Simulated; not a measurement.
# Run report: Pt₂S, single-point calculation

- system: Pt₂S (I4/mmm, 3 atoms in the cell)
- method: DFT PBE, scalar-relativistic, plane waves, PAW, no spin polarisation

The structure was built on a prototype by a generator; it need not be a known phase. It belongs to a series of runs on one base structure; here: MoSi2 (C11b) type (I4/mmm, No. 139). Figures and captions count atoms from 1; the log counts them from 0 in places.

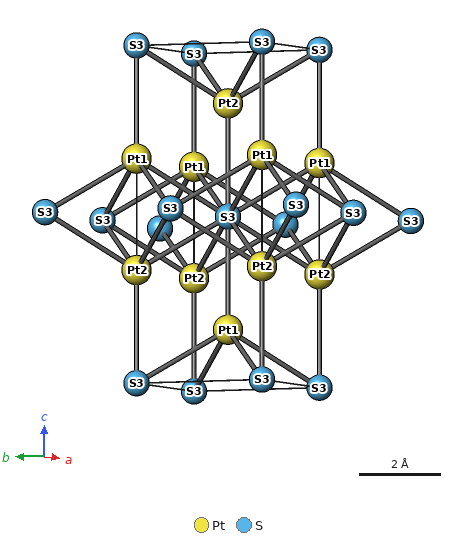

Fig. 1: The structure as given in the input (ball-and-stick view of the cell 2 times as large as that of the calculation, set on its symmetry axes, seen at an oblique angle; bonded neighbours outside the cell are drawn too; atoms are numbered from 1 in the order of the input).

**Results in brief**

| quantity | value |
| --- | --- |
| outcome | converged |
| space group (tolerance 0.01 Å) | I4/mmm (139) |
| electrons treated | 42 |
| free energy | −25946.7374 eV |
| Fermi energy | 16.621 eV |
| gap on the k-point mesh | none (metallic) |
| pressure | −9.08 GPa |
| largest force (length of the vector) | 0.177 eV/Å |
| hardware | 1 thread of Intel Xeon (Granite Rapids), 176 GiB of memory available, shared host |
| wall time | 3.1 s |
| peak memory | 0.37 GiB |

**Notes**

Spin–orbit coupling is left out, which matters for Pt. The cell is under a tension of 9.1 GPa at this level, so it is not at its equilibrium volume.

**Input file**
```yaml
crystal:
  lattice:
    - [-1.7166289832, 1.7166289832, 4.2111054745]
    - [1.7166289832, -1.7166289832, 4.2111054745]
    - [1.7166289832, 1.7166289832, -4.2111054745]
  atoms:
    - { symbol: Pt, position: [0.665, 0.665, 0.0] }
    - { symbol: Pt, position: [0.335, 0.335, 0.0] }
    - { symbol: S, position: [0.0, 0.0, 0.0] }
basis:
  ecutwfc: 420
kpoints:
  mp_grid: { grid: [8, 8, 8] }
hamiltonian:
  xc: pbe
scf:
  occupations: { method: gaussian, width: 0.1 }
  lower_state_search: "off"
output:
  forces: true
  stress: true
  eigenvalues: true
```

Launch command:
```bash
dft run input.yaml --threads 1 --pin off --max-ram 2560MiB --backend cpu --events-out ev --progress --plain --runs-dir out
```

**The program's output**
```
basis.fft_grid_basis auto: the FFT boxes are laid along the combinations [[1, 0, 1], [0, 1, 1], [0, 0, 1]] of the cell's own vectors, 3.433, 3.433 and 4.861 Å long. The dense box has 24×24×36 points. Along the cell's own vectors, as sized, it would have 36×36×36, 2.25 times as many. Of the 16 symmetry operations that the crystal satisfies within crystal.symmetry.tolerance (time reversal apart; of a slab, those that keep its plane) the dense box along the cell's own vectors carries 16, and the one as laid loses 12 of those. basis.fft_grid_basis: typed keeps the cell's own vectors: state it where this run's energies or levels are differenced outside the engine with another run's, or held beside a run that keeps those vectors.
Engine: dft, x86_64-unknown-linux-gnu
Pseudopotentials: kind: paw
Pseudopotential: Pt, paw, valence charge 18, recommended cutoff 420 eV (normal), Pt.paw
Pseudopotential: S, paw, valence charge 6, recommended cutoff 420 eV (normal), S.paw
Functional definition: PBE
  parameter kappa = 0.804
  parameter beta = 0.06672455060314922
  exchange = pbe_x(kappa = kappa, mu = beta*pi^2/3)
  correlation = pbe_c(beta = beta)
Crystal: 3 atoms, lattice volume = 49.637 Å³
Basis set: ecut = 420 eV, 943 PW (Γ), FFT grids on a1+a3, a2+a3, a3, exchange–correlation on 48×48×72 points (8 copies of the dense FFT grid, shifted against one another)
Bands: 26, of which v1, the nominal top of the filled ones, is band 21 counted from 1 (20 counted from 0)
Symmetry: 16 space group operations
Space group: I4/mmm (ITA 139), of the structure as read, at distance tolerance 3.7e-5 Å
k-points: 59 of 512
Non-local potential: Pt, projectors of the file, l = 0: 3, l = 1: 2, l = 2: 2, l = 3: 1
Non-local potential: S, projectors of the file, l = 0: 2, l = 1: 2, l = 2: 2
PAW form: soft (Blöchl's): semilocal exchange-correlation on the pseudo side does not see the compensation charge
PAW one-centre angular grid: Pt, 590 points (default); XC on 64 Gauss nodes
PAW one-centre angular grid: S, 110 points (default); XC on 64 Gauss nodes
Initial density: superposition of atomic densities (neutral atoms: chi_scale 0, normalization atom), corrected by the library's trained network
Initial wavefunctions: pseudopotential atomic-orbital guess
Functional: x = pbe(κ = 0.804, μ = 0.2195149727645171), c = pbe(β = 0.06672455060314922)
SCF iter   1: F=—  HF=-25946.737345 eV  |F-HF|=—  |Δ(HF+E_count)|=         —  Δρ=5.04e-3  dr2=1.16e-2  ethr=1.77e-3  ⟨swp⟩=5.2  Hψ=6488  notcnv=0
preconditioner: auto → Kerker (q_TF=auto, 2.653 Å⁻¹)  [metal: Δε(μ)=0.003 eV  Ē_g=7.958 eV  σ=0.100 eV  W_gap=0.02  n_scr=14 (ndim 8)  ℏωp=26.9 eV  f_vac=0.000  D(μ)=2.54/eV (n_scr^D=32)]
SCF iter   2: F=—  HF=-25946.737696 eV  |F-HF|=—  |Δ(HF+E_count)|=   3.51e-4  Δρ=2.89e-3  dr2=4.36e-3  ethr=2.75e-5  ⟨swp⟩=1.5  Hψ=2068  notcnv=0
SCF iter   3: F=—  HF=-25946.737341 eV  |F-HF|=—  |Δ(HF+E_count)|=   3.55e-4  Δρ=3.10e-4  dr2=6.96e-5  ethr=1.04e-5  ⟨swp⟩=2.1  Hψ=2022  notcnv=0
SCF iter   4: F=—  HF=-25946.737353 eV  |F-HF|=—  |Δ(HF+E_count)|=   1.15e-5  Δρ=8.82e-5  dr2=4.49e-6  ethr=1.66e-7  ⟨swp⟩=2.0  Hψ=2056  notcnv=0
SCF iter   5: F=—  HF=-25946.737352 eV  |F-HF|=—  |Δ(HF+E_count)|=   5.69e-7  Δρ=2.12e-5  dr2=2.31e-7  ethr=1.07e-8  ⟨swp⟩=2.5  Hψ=2252  notcnv=0
SCF iter   6: F=-25946.737352 eV  HF=-25946.737352 eV  |F-HF|=1.94e-9  |Δ(HF+E_count)|=   9.34e-9  Δρ=4.69e-6  dr2=8.10e-9  ethr=2.38e-10  ⟨swp⟩=5.7  Hψ=5647  notcnv=0
SCF 1 converged in 6 iterations: F = -25946.737352 eV  dr2 = 8.10e-9
  greatest PAW one-centre occupation: 1.000 electrons in one spin orbital (limit 2), on the Pt atom at site 1 (counted from 0), in its partial waves of l = 0
SCF converged after 6 iterations
Free energy (F): -25946.737352 eV
Harris-Foulkes:  -25946.737352 eV  (|F-HF|=1.94e-9)
Internal energy: -25946.724492 eV  (E = F + TS)
E sigma→0 (E₀):  -25946.730922 eV
Entropy (-TS):   -0.012860 eV (-4.287 meV/atom)
Fermi energy:    16.621127 eV
--- Per-component energies (eV) ---
  E_band       = -413.680890
  E_kinetic    = 1376.748915
  E_local      = -3916.849439  (includes V_loc(G=0)·N_el)
  E_nonlocal   = 431.895897
  E_hartree    = 1482.782616
  E_xc         = -617.126845
  E_vxc        = -688.442867  (∫ρ·V_xc dr)
  E_paw        = -19508.859857  (= ΣΔE_a)
  E_vpaw       = -582.598945  (= ΣTr[D̂ρ^β])
  E_aug_tail   = 0.000415  (compensation charges beyond the density's cutoff)
  E_ewald      = -5195.316192
  E_smearing   = -0.012860  (= −TS)
  E_closure    = -0.000000  (closes the sum)
  Σ components = -25946.737352   (vs F -25946.737352, Δ=0.00e0)
--- Forces (eV/Å), atoms counted from 1 ---
  atom   1  Pt     0.00000000     0.00000000     0.17729161
  atom   2  Pt    -0.00000000    -0.00000000    -0.17729161
  atom   3  S      0.00000000     0.00000000     0.00000000
  max |Σ_I F_I| component: 5.55e-17 eV/Å
--- Stress (GPa, compression-positive) ---
      -10.881186       0.000000       0.000000
        0.000000     -10.881186       0.000000
        0.000000      -0.000000      -5.475972
  P = ⅓ Tr σ = -9.0794 GPa (-90.794 kbar)
--- Band table (eV; the first three rows and the last of 59) ---
  k-point 0: bands = ["-81.0852", "-81.0624", "-35.4660", "-35.3477", "-35.3477", "-35.2655", "-35.2295", "-35.2295", "2.1139", "10.4485", "12.4412", "12.5728", "12.5764", "12.5764", "13.6434", "14.1338", "14.4059", "14.4059", "14.4523", "16.2338", "17.6511", "17.6511", "17.6831", "20.9203", "23.9859", "23.9859"]
  k-point 1: bands = ["-81.0839", "-81.0636", "-35.4655", "-35.3530", "-35.3451", "-35.2544", "-35.2482", "-35.2293", "2.3451", "10.6879", "11.2330", "11.9904", "12.6082", "13.2968", "13.8275", "14.1114", "14.4411", "14.9539", "15.2414", "16.2503", "16.2696", "17.6304", "17.6983", "22.0289", "22.0329", "23.4067"]
  k-point 2: bands = ["-81.0805", "-81.0664", "-35.4611", "-35.3657", "-35.3325", "-35.2966", "-35.2336", "-35.2290", "2.8868", "10.8175", "11.1554", "11.1827", "13.0112", "13.1895", "13.3612", "13.4711", "14.4597", "14.6327", "15.4886", "16.3903", "17.7861", "17.8815", "18.0964", "21.6532", "21.8639", "22.3299"]
  k-point 58: bands = ["-81.0798", "-81.0679", "-35.3890", "-35.3589", "-35.3589", "-35.3440", "-35.2181", "-35.2181", "2.5700", "8.7238", "12.0290", "12.1560", "12.8746", "12.8746", "13.8595", "15.1228", "15.1660", "15.1660", "15.6709", "15.6709", "15.9039", "15.9112", "18.3212", "19.4005", "24.4614", "27.6122"]
```

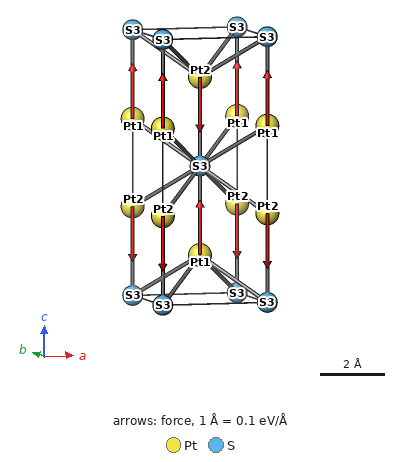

Fig. 2: Forces on the atoms as red arrows (ball-and-stick view of the cell 2 times as large as that of the calculation, set on its symmetry axes, seen at an oblique angle; atoms are numbered from 1 in the order of the input). The largest act on Pt1, Pt2 (0.18 eV/Å). The geometry is not a stationary point of this energy.

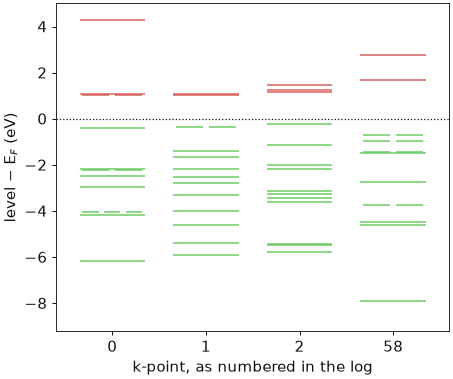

Fig. 3: Kohn–Sham levels near the Fermi level (dotted) at the few k-points that the log prints; levels within 0.02 eV of each other stand side by side. The system is metallic on the full mesh.
